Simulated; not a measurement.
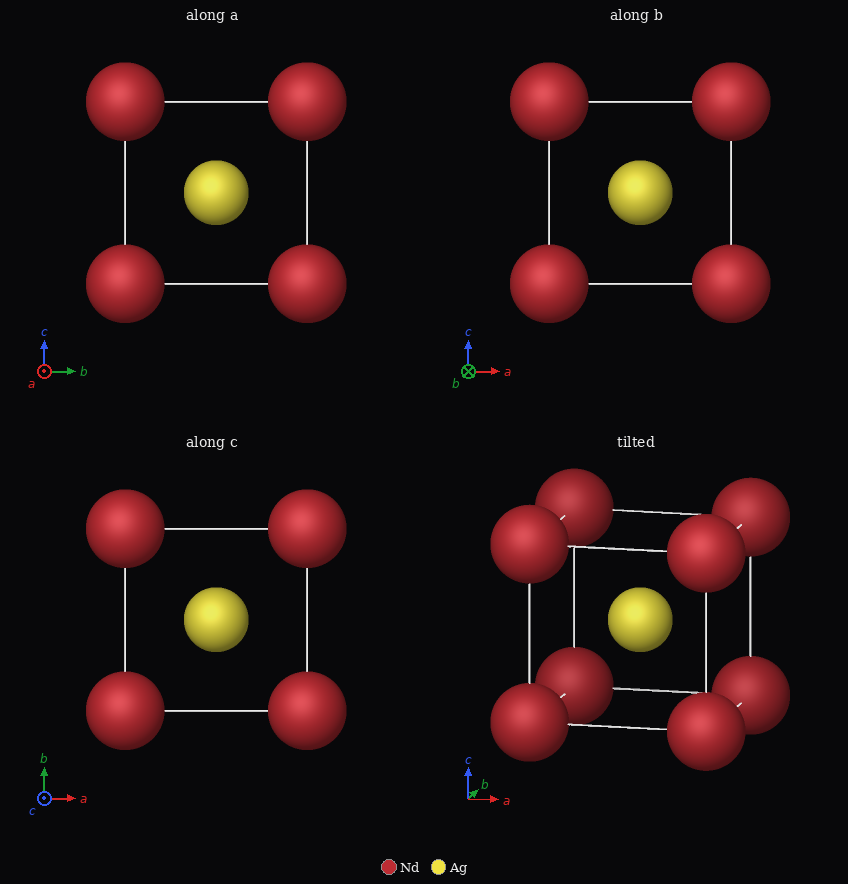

An orthographic spheres-only view of the structure, along the a axis, along the b axis, along the c axis and slightly off an axis. The parallelepiped is the conventional unit cell.

Lattice parameters: a = 3.7424 Å, b = 3.7424 Å, c = 3.7424 Å, α = 90.000°, β = 90.000°, γ = 90.000°.

Reconstruct the structure as a CIF with its space group and independent sites.

```cif
data_structure
_symmetry_space_group_name_H-M 'P m -3 m'
_symmetry_Int_Tables_number 221
_cell_length_a 3.7424
_cell_length_b 3.7424
_cell_length_c 3.7424
_cell_angle_alpha 90.000
_cell_angle_beta 90.000
_cell_angle_gamma 90.000
_cell_volume 52.41
loop_
_atom_site_label
_atom_site_type_symbol
_atom_site_symmetry_multiplicity
_atom_site_Wyckoff_symbol
_atom_site_fract_x
_atom_site_fract_y
_atom_site_fract_z
_atom_site_occupancy
Nd1 Nd 1 a 0.0000 0.0000 0.0000 1
Ag1 Ag 1 b 0.5000 0.5000 0.5000 1
```

Starting structure: a structure type known for this compound. Earlier steps of the study may have refined or changed the cell and positions. The program was used for an electronic-structure calculation on it.

Time and hardware: the PBEsol single point behind this (2 atoms in its input) took 33 s on 4 threads (processor not recorded). The program was a development build.
